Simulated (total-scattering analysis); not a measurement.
# Who sits next to whom in amorphous 40GeSe₂–60Se (mol %)?

Amorphous 40GeSe₂–60Se (mol %) at 300 K, in a periodic box of 67 atoms; ab initio molecular dynamics, DFT, PBE, plane waves, PAW, Langevin thermostat, no spin, fixed volume, run in the unnamed code. The density is 4.23 g/cm³, the mean pressure 0.9 GPa. All curves are averages over 3.0 ps. Such a short run of a small cell gives bond lengths well, but not slow rearrangements or the number of rare bonds. How it was made: atoms packed at random with minimum distances, then run at 1400, 870 and 460 K in turn at this level with a cheaper basis. In so few picoseconds a glass can't settle as a real one does; its structure stays closer to the melt's.

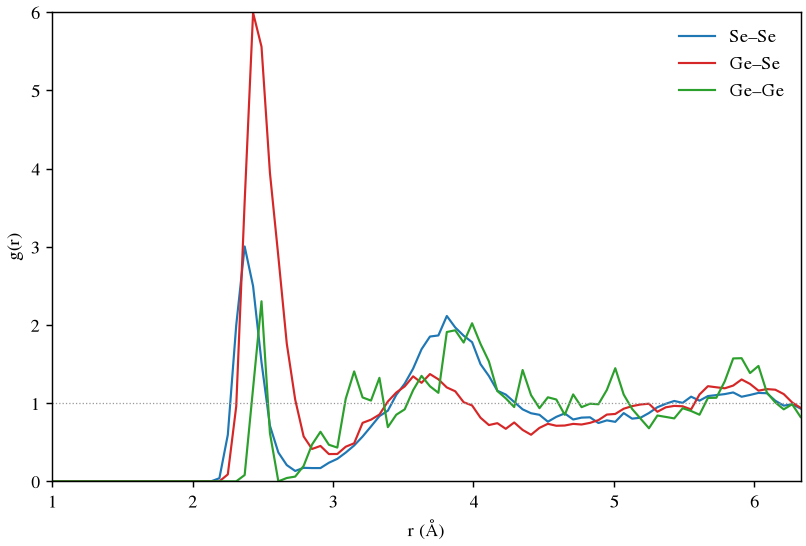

The Se–Se curve has its first peak at 2.38 Å and its first minimum at 2.80 Å. Counting up to there gives 1.25 Se atoms around each Se. g(r) doesn't fall to zero there (it stays at 0.16), so the count depends somewhat on where the shell is taken to end. Where g is still large at the end of a shell, the count depends much on where that end is set.

| pair a–b | first peak (Å) | end of the first shell (Å) | g there | b around a | a around b |
| --- | --- | --- | --- | --- | --- |
| Se–Se | 2.38 | 2.80 | 0.16 | 1.25 | 1.25 |
| Ge–Se | 2.45 | 3.00 | 0.39 | 3.37 | 0.97 |
| Ge–Ge | 2.48 | 2.70 | 0.08 | 0.13 | 0.13 |

Unless a measurement is named, the values are calculated.

Run time: 15 min on 1 × NVIDIA GB200 (shared by up to 3 runs) with 16 threads of Arm Neoverse V2, shared host (unnamed code, dynamics of 1500 steps, PBE, Ge15Se52, 67 atoms, k-mesh 1×1×1, cutoff 420 eV).
